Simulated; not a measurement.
# linear Rb chain under tension and compression, part 2 of 3

Wanted: energy, moment and open channels of the linear Rb chain from 12 % compression to 30 % stretch.

DFT PBE, plane waves, PAW; relaxation of a chain's period (the session's first sound run).

So far. Step 2 (Relaxation of atoms and period): The cell's length comes to 4.518 Å with no moment.

### 3. The chain at a fixed length, period over the relaxed period 0.88, k-mesh 1×1×21

This step: DFT PBE, plane waves, PAW; channels and complex bands of a perfect chain.

The period is set to 0.88 times the relaxed one: shorter bonds widen the bands.

The cell differs from the one that the last finished run ended in (c 4.518 → 3.976 Å).

Input file input.yaml:

```yaml
crystal:
  lattice:
    - [12.0, 0.0, 0.0]
    - [0.0, 12.0, 0.0]
    - [0.0, 0.0, 3.976072228]
  atoms:
    - { symbol: Rb, position: [0.5, 0.5, 0.0], spin: 0.5 }
magnetization:
  spin_polarized: true
kpoints:
  mp_grid: { grid: [1, 1, 21] }
scf:
  occupations: { method: fermi_dirac, width: 0.05 }
hamiltonian:
  xc: pbe
output:
  transmission:
    e_range: [-2, 2]
    de: 0.035
    kmesh: [1, 1]
    reduced_basis: true
    leads: [[0, 0]]
  stress: true
```

On the command line:

```bash
$ dft run input.yaml --threads 8 --pin off --max-ram 16384MiB --backend cpu --events-out ev --progress --plain --runs-dir out
```

Numbers of over 12 decimals in the logs are rounded to 6 here.

The log of the run:

```text
[...]
Crystal: 1 atoms, lattice volume = 572.554 Å³
Basis set: ecut = 420 eV, 11221 PW (Γ)
Bands: 9, of which v1, the nominal top of the filled ones, is band 5 counted from 1 (4 counted from 0)
Symmetry: 16 space group operations
[...]
k-points: 11 of 21
[...]
Starting moments: Σ|m| = 0.5 μB on 1 of 1 site
[...]
SCF iter  12: F=-3266.886813 eV  HF=-3266.886813 eV  |F-HF|=3.37e-11  |Δ(HF+E_count)|=   1.15e-8  Δρ=2.66e-8 (↑2.47e-8 ↓2.66e-8)  dr2=1.65e-12  dr2_m=3.20e-12  M=-0.000 μB ∫|m|=0.000 μB  ethr=1.00e-12  ⟨swp⟩=3.5  Hψ=436  notcnv=0
SCF 1 converged in 12 iterations: F = -3266.886813 eV  dr2 = 1.65e-12
[...]
transmission: 10 of 60 steps passed
transmission: 15 of 60 steps passed
[...]
transmission: 60 of 60 steps passed
SCF converged after 12 iterations
Magnetization: -0.0000 μB (4.5000 up, 4.5000 down)
Absolute magnetization: 0.0000 μB (∫|ρ↑−ρ↓|, with the PAW one-centre terms)
[...]
Per-site moments (μB) at R_I (Å): [(3.530299347894604e-7, 1.640130)]
Free energy (F): -3266.886813 eV
[...]
Internal energy: -3266.880799 eV  (E = F + TS)
E sigma→0 (E₀):  -3266.883806 eV
Entropy (-TS):   -0.006014 eV (-6.014 meV/atom)
Fermi energy:    -1.578308 eV
[...]
--- Stress (GPa, compression-positive) ---
       -0.013099       0.000000       0.000000
        0.000000      -0.013099       0.000000
        0.000000       0.000000       0.272005
  P = ⅓ Tr σ = 0.0819 GPa (0.819 kbar)
--- Band table (eV; the first three rows and the last of 22) ---
[...]
--- Transmission ---
  basis      : 1265 plane waves across, 5 finite elements along
  points     : 1, standing for a mesh of 1 x 1
  filling    : by the input's occupations and mesh, since the crystals that have channels conduct as metals do. If one of these is a semiconductor, that mesh has misplaced its level
  energies   : 115 from -2.000000 to 1.990000 eV about the Fermi level, 0.035000 eV apart; the leads are filled to 0.000000 eV, and channels, transmission and decay are at -0.005000 eV
  crystal 0  : Rb1, at the sites [0, 0], period 3.9761 Å: whole cells are its period
    offset         : up to 0.0000 Å between an atom of the period and one for which it stands
    filled         : 17.1 meV under the level at which it is neutral
    channels       : 1.000000e0 up, 1.000000e0 down
    conductance    : 5.3806e13 S/m² at 300 K; may be off by some 0.0 % by where its bands' edges are placed, 0.0 % from the distance to neutral
```

Wall time 54 s (8 threads of Arm Neoverse V2, shared host); peak memory 1.2 GiB; 5 min of CPU time.

In the SCF lines HF is the Harris–Foulkes energy and dr2 the Hartree energy of the density residual, in eV; the loop may stop once dr2 is under the threshold and the program's other checks hold. Hψ counts applications of the Hamiltonian.

This step gave:

* energy at zero smearing: -3266.8838 eV
* channels at the energy nearest the Fermi level, spin up: 1
* channels at the energy nearest the Fermi level, spin down: 1
* conductance of the lead as this run defines it: 1.0000 G₀
* band gap: 0 eV

Table of open channels of the lead by energy, zero at the Fermi level:

| energy (eV) | spin up | spin down |
| --- | --- | --- |
| -0.9850 | 0 | 0 |
| -0.7400 | 1 | 1 |
| -0.4950 | 1 | 1 |
| -0.2500 | 1 | 1 |
| -0.0050 | 1 | 1 |
| 0.2400 | 1 | 1 |
| 0.4850 | 1 | 1 |
| 0.7650 | 1 | 1 |
| 1.0100 | 1 | 1 |
| 1.2550 | 3 | 3 |
| 1.5000 | 3 | 3 |
| 1.7450 | 4 | 4 |

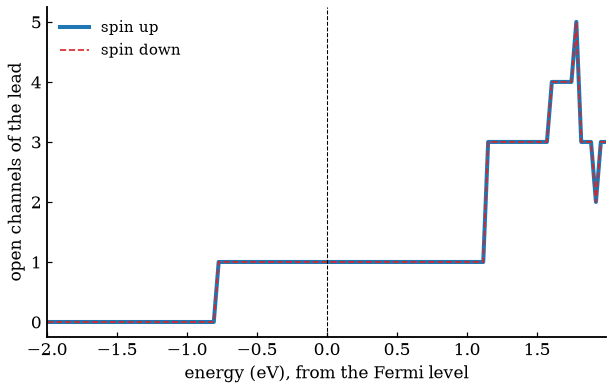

Open channels of the lead, plotted against energy.

At the computed energy nearest the Fermi level there are 1 spin-up and 1 spin-down channels, and the thermal average gives 1.000 G₀.

### 4. At a set period, period over the relaxed period 0.92, k-mesh 1×1×20

The period is set to 0.92 times the relaxed one: shorter bonds widen the bands.

The cell differs from the one that the last finished run ended in (c 3.976 → 4.157 Å).

input.yaml: that of step 3 with these lines changed.

```diff
@@ -4,3 +4,3 @@
     - [0.0, 12.0, 0.0]
-    - [0.0, 0.0, 3.976072228]
+    - [0.0, 0.0, 4.1568027839]
   atoms:
@@ -10,3 +10,3 @@
 kpoints:
-  mp_grid: { grid: [1, 1, 21] }
+  mp_grid: { grid: [1, 1, 20] }
 scf:
```

The log of the run:

```text
[...]
Crystal: 1 atoms, lattice volume = 598.580 Å³
Basis set: ecut = 420 eV, 11637 PW (Γ)
Bands: 9, of which v1, the nominal top of the filled ones, is band 5 counted from 1 (4 counted from 0)
Symmetry: 16 space group operations
[...]
k-points: 11 of 20
[...]
Starting moments: Σ|m| = 0.5 μB on 1 of 1 site
[...]
--- Transmission ---
  basis      : 1265 plane waves across, 6 finite elements along
  points     : 1, standing for a mesh of 1 x 1
[...]
crystal 0  : Rb1, at the sites [0, 0], period 4.1568 Å: whole cells are its period
[...]
filled         : 0.1 meV over the level at which it is neutral
    channels       : 1.000000e0 up, 1.000000e0 down
[...]
[key lines of the parts left out:]
SCF converged after 13 iterations
Magnetization: -0.0000 μB (4.5000 up, 4.5000 down)
Free energy (F): -3266.920684 eV
Fermi energy:    -1.613086 eV
P = ⅓ Tr σ = 0.0442 GPa (0.442 kbar)
```

It took 71 s on 8 threads; peak memory 1.4 GiB; 6.7 min of CPU time.

At the computed energy nearest the Fermi level there are 1 spin-up and 1 spin-down channels, and the thermal average gives 1.000 G₀.

### 5. The chain at a fixed length, period over the relaxed period 0.96, k-mesh 1×1×19

The period is set to 0.96 times the relaxed one: shorter bonds widen the bands.

The cell differs from the one that the last finished run ended in (c 4.157 → 4.338 Å).

input.yaml: that of step 4 with these lines changed.

```diff
@@ -4,3 +4,3 @@
     - [0.0, 12.0, 0.0]
-    - [0.0, 0.0, 4.1568027839]
+    - [0.0, 0.0, 4.3375333397]
   atoms:
@@ -10,3 +10,3 @@
 kpoints:
-  mp_grid: { grid: [1, 1, 20] }
+  mp_grid: { grid: [1, 1, 19] }
 scf:
```

The log of the run:

```text
[...]
Crystal: 1 atoms, lattice volume = 624.605 Å³
Basis set: ecut = 420 eV, 12255 PW (Γ)
Bands: 9, of which v1, the nominal top of the filled ones, is band 5 counted from 1 (4 counted from 0)
Symmetry: 16 space group operations
[...]
k-points: 10 of 19
[...]
Starting moments: Σ|m| = 0.5 μB on 1 of 1 site
[...]
--- Transmission ---
  basis      : 1265 plane waves across, 6 finite elements along
  points     : 1, standing for a mesh of 1 x 1
[...]
crystal 0  : Rb1, at the sites [0, 0], period 4.3375 Å: whole cells are its period
[...]
filled         : 16.1 meV over the level at which it is neutral
    channels       : 1.000000e0 up, 1.000000e0 down
[...]
[key lines of the parts left out:]
SCF converged after 12 iterations
Magnetization: -0.0000 μB (4.5000 up, 4.5000 down)
Free energy (F): -3266.939093 eV
Fermi energy:    -1.641646 eV
P = ⅓ Tr σ = 0.0149 GPa (0.149 kbar)
```

Run time: 65 s. Hardware: 8 threads; peak memory 1.4 GiB; 6.2 min of CPU time.

At the computed energy nearest the Fermi level there are 1 spin-up and 1 spin-down channels, and the thermal average gives 1.000 G₀.

### 6. The chain at a fixed length, period over the relaxed period 1, k-mesh 1×1×18

The period is set to 1.0 times the relaxed one, as the point of reference.

input.yaml: that of step 5 with these lines changed.

```diff
@@ -4,3 +4,3 @@
     - [0.0, 12.0, 0.0]
-    - [0.0, 0.0, 4.3375333397]
+    - [0.0, 0.0, 4.5182638955]
   atoms:
@@ -10,3 +10,3 @@
 kpoints:
-  mp_grid: { grid: [1, 1, 19] }
+  mp_grid: { grid: [1, 1, 18] }
 scf:
```

The log of the run:

```text
[...]
Crystal: 1 atoms, lattice volume = 650.630 Å³
Basis set: ecut = 420 eV, 12767 PW (Γ)
Bands: 9, of which v1, the nominal top of the filled ones, is band 5 counted from 1 (4 counted from 0)
Symmetry: 16 space group operations
[...]
k-points: 10 of 18
[...]
Starting moments: Σ|m| = 0.5 μB on 1 of 1 site
[...]
--- Transmission ---
  basis      : 1265 plane waves across, 6 finite elements along
  points     : 1, standing for a mesh of 1 x 1
[...]
crystal 0  : Rb1, at the sites [0, 0], period 4.5183 Å: whole cells are its period
[...]
filled         : 5.3 meV over the level at which it is neutral
    channels       : 1.000000e0 up, 1.000000e0 down
[...]
[key lines of the parts left out:]
SCF converged after 11 iterations
Magnetization: 0.0000 μB (4.5000 up, 4.5000 down)
Free energy (F): -3266.945302 eV
Fermi energy:    -1.690099 eV
P = ⅓ Tr σ = -0.0077 GPa (-0.077 kbar)
```

Wall time 62 s (8 threads); peak memory 1.3 GiB; 6 min of CPU time.

At the computed energy nearest the Fermi level there are 1 spin-up and 1 spin-down channels, and the thermal average gives 1.000 G₀.

### 7. The chain at a fixed length, period over the relaxed period 1.04, k-mesh 1×1×18

The period is set to 1.04 times the relaxed one: longer bonds narrow the bands.

The cell differs from the one that the last finished run ended in (c 4.518 → 4.699 Å).

input.yaml: that of step 6 with these lines changed.

```diff
@@ -4,3 +4,3 @@
     - [0.0, 12.0, 0.0]
-    - [0.0, 0.0, 4.5182638955]
+    - [0.0, 0.0, 4.6989944513]
   atoms:
```

The log of the run:

```text
[...]
Crystal: 1 atoms, lattice volume = 676.655 Å³
Basis set: ecut = 420 eV, 13215 PW (Γ)
Bands: 9, of which v1, the nominal top of the filled ones, is band 5 counted from 1 (4 counted from 0)
Symmetry: 16 space group operations
[...]
k-points: 10 of 18
[...]
Starting moments: Σ|m| = 0.5 μB on 1 of 1 site
[...]
--- Transmission ---
  basis      : 1265 plane waves across, 6 finite elements along
  points     : 1, standing for a mesh of 1 x 1
[...]
crystal 0  : Rb1, at the sites [0, 0], period 4.6990 Å: whole cells are its period
[...]
filled         : 5.1 meV over the level at which it is neutral
    channels       : 1.000000e0 up, 1.000000e0 down
[...]
[key lines of the parts left out:]
SCF converged after 12 iterations
Magnetization: -0.0000 μB (4.5000 up, 4.5000 down)
Free energy (F): -3266.941213 eV
Fermi energy:    -1.722259 eV
P = ⅓ Tr σ = -0.0244 GPa (-0.244 kbar)
```

Wall time 62 s (8 threads); peak memory 1.3 GiB.

At the computed energy nearest the Fermi level there are 1 spin-up and 1 spin-down channels, and the thermal average gives 1.000 G₀. The change of length costs 0.005 eV a cell and leaves no moment.

### 8. At a set period, period over the relaxed period 1.08, k-mesh 1×1×17

The period is set to 1.08 times the relaxed one: longer bonds narrow the bands.

The cell differs from the one that the last finished run ended in (c 4.699 → 4.880 Å).

input.yaml: that of step 7 with these lines changed.

```diff
@@ -4,3 +4,3 @@
     - [0.0, 12.0, 0.0]
-    - [0.0, 0.0, 4.6989944513]
+    - [0.0, 0.0, 4.8797250071]
   atoms:
@@ -10,3 +10,3 @@
 kpoints:
-  mp_grid: { grid: [1, 1, 18] }
+  mp_grid: { grid: [1, 1, 17] }
 scf:
```

The log of the run:

```text
[...]
Crystal: 1 atoms, lattice volume = 702.680 Å³
Basis set: ecut = 420 eV, 13753 PW (Γ)
Bands: 9, of which v1, the nominal top of the filled ones, is band 5 counted from 1 (4 counted from 0)
Symmetry: 16 space group operations
[...]
k-points: 9 of 17
[...]
Starting moments: Σ|m| = 0.5 μB on 1 of 1 site
[...]
--- Transmission ---
  basis      : 1265 plane waves across, 7 finite elements along
  points     : 1, standing for a mesh of 1 x 1
[...]
crystal 0  : Rb1, at the sites [0, 0], period 4.8797 Å: whole cells are its period
[...]
filled         : 5.6 meV under the level at which it is neutral
    channels       : 1.000000e0 up, 1.000000e0 down
[...]
[key lines of the parts left out:]
SCF converged after 12 iterations
Magnetization: -0.0000 μB (4.5000 up, 4.5000 down)
Free energy (F): -3266.929902 eV
Fermi energy:    -1.759792 eV
P = ⅓ Tr σ = -0.0366 GPa (-0.366 kbar)
```

The job ended after 67 s (8 threads; peak memory 1.5 GiB).

At the computed energy nearest the Fermi level there are 1 spin-up and 1 spin-down channels, and the thermal average gives 1.000 G₀. The change of length costs 0.017 eV a cell and leaves no moment.

### 9. At a set period, period over the relaxed period 1.13, k-mesh 1×1×16

The period is set to 1.13 times the relaxed one: longer bonds narrow the bands.

The cell differs from the one that the last finished run ended in (c 4.880 → 5.106 Å).

input.yaml: that of step 8 with these lines changed.

```diff
@@ -4,3 +4,3 @@
     - [0.0, 12.0, 0.0]
-    - [0.0, 0.0, 4.8797250071]
+    - [0.0, 0.0, 5.1056382019]
   atoms:
@@ -10,3 +10,3 @@
 kpoints:
-  mp_grid: { grid: [1, 1, 17] }
+  mp_grid: { grid: [1, 1, 16] }
 scf:
```

The log of the run:

```text
[...]
Crystal: 1 atoms, lattice volume = 735.212 Å³
Basis set: ecut = 420 eV, 14377 PW (Γ)
Bands: 9, of which v1, the nominal top of the filled ones, is band 5 counted from 1 (4 counted from 0)
Symmetry: 16 space group operations
[...]
k-points: 9 of 16
[...]
Starting moments: Σ|m| = 0.5 μB on 1 of 1 site
[...]
--- Transmission ---
  basis      : 1265 plane waves across, 7 finite elements along
  points     : 1, standing for a mesh of 1 x 1
[...]
crystal 0  : Rb1, at the sites [0, 0], period 5.1056 Å: whole cells are its period
[...]
filled         : 1.3 meV over the level at which it is neutral
    channels       : 1.000000e0 up, 1.000000e0 down
[...]
[key lines of the parts left out:]
SCF converged after 14 iterations
Magnetization: 0.0000 μB (4.5000 up, 4.5000 down)
Free energy (F): -3266.908501 eV
Fermi energy:    -1.779934 eV
P = ⅓ Tr σ = -0.0473 GPa (-0.473 kbar)
```

Wall time 69 s (8 threads); peak memory 1.5 GiB.

At the computed energy nearest the Fermi level there are 1 spin-up and 1 spin-down channels, and the thermal average gives 1.000 G₀. The change of length costs 0.039 eV a cell and leaves no moment.

### 10. The chain at a fixed length, period over the relaxed period 1.2, k-mesh 1×1×15

The period is set to 1.2 times the relaxed one: longer bonds narrow the bands.

The cell differs from the one that the last finished run ended in (c 5.106 → 5.422 Å).

input.yaml: that of step 9 with these lines changed.

```diff
@@ -4,3 +4,3 @@
     - [0.0, 12.0, 0.0]
-    - [0.0, 0.0, 5.1056382019]
+    - [0.0, 0.0, 5.4219166746]
   atoms:
@@ -10,3 +10,3 @@
 kpoints:
-  mp_grid: { grid: [1, 1, 16] }
+  mp_grid: { grid: [1, 1, 15] }
 scf:
```

The log of the run:

```text
[...]
Crystal: 1 atoms, lattice volume = 780.756 Å³
Basis set: ecut = 420 eV, 15187 PW (Γ)
Bands: 9, of which v1, the nominal top of the filled ones, is band 5 counted from 1 (4 counted from 0)
Symmetry: 16 space group operations
[...]
k-points: 8 of 15
[...]
Starting moments: Σ|m| = 0.5 μB on 1 of 1 site
[...]
--- Transmission ---
  basis      : 1265 plane waves across, 7 finite elements along
  points     : 1, standing for a mesh of 1 x 1
[...]
crystal 0  : Rb1, at the sites [0, 0], period 5.4219 Å: whole cells are its period
[...]
filled         : 8.6 meV over the level at which it is neutral
    channels       : 1.000000e0 up, 1.000000e0 down
[...]
[key lines of the parts left out:]
SCF converged after 14 iterations
Magnetization: 0.0000 μB (4.5000 up, 4.5000 down)
Free energy (F): -3266.870665 eV
Fermi energy:    -1.801262 eV
P = ⅓ Tr σ = -0.0561 GPa (-0.561 kbar)
```

Elapsed: 62 s, on 8 threads; peak memory 1.5 GiB; 6.2 min of CPU time.

At the computed energy nearest the Fermi level there are 1 spin-up and 1 spin-down channels, and the thermal average gives 1.000 G₀. The change of length costs 0.077 eV a cell and leaves no moment.

(Part 2 of 3 ends here.)

[Logs are printed without paths, hosts, clocks, repeated set-up lines and the standing remarks that a program may print on its own settings, such as how far it seeks lower states.]

[Hosts, paths, dates, database ids (printed as entryN), source tags and the programs' standing remarks are cut or masked in the printed files.]
